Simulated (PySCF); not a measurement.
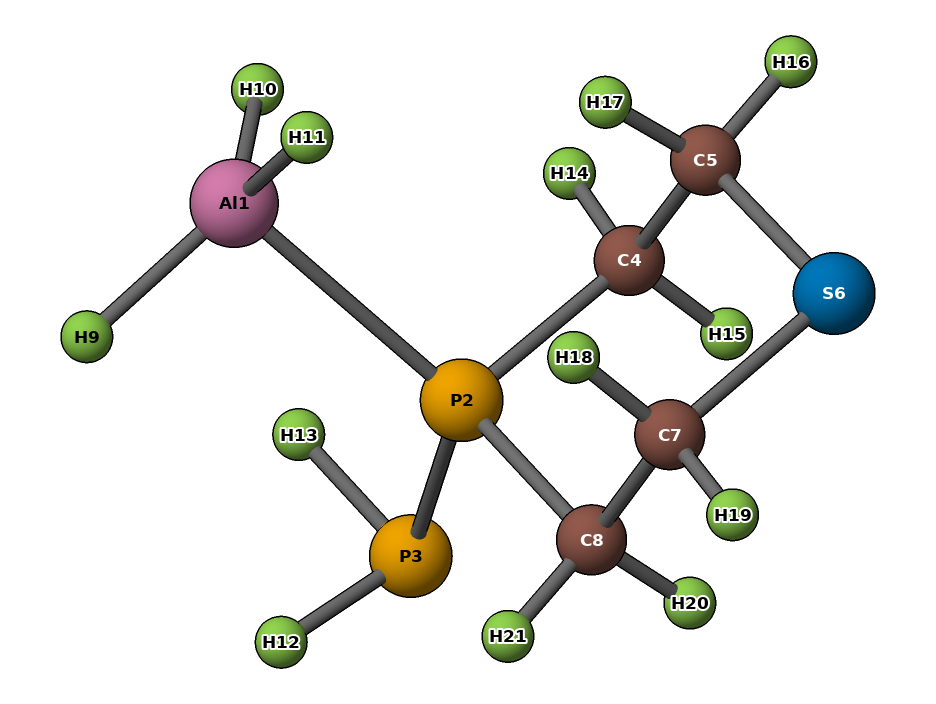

The questions are on isotropic NMR shieldings of the P atoms. Computed geometry: GFN2-xTB optimisation. No frequency run is at hand to confirm it as a minimum. Level of theory: GIAO PBE0/pcSseg-1 NMR shielding, non-relativistic, gas phase (PySCF 2.14.0).

Give the isotropic NMR shieldings of the P atoms atom by atom.

```tsv
atom	σ (ppm)
P2	388.7
P3	544.4
```

The geometry is semi-empirical. Around Al, P such bond lengths and angles can be off by a tenth of an ångström or more and by several degrees, and values that hang on the shape move with them.

The PBE0/pcSseg-1 NMR shielding run behind this (21 atoms in its input) took 82 s on one thread (processor not recorded).
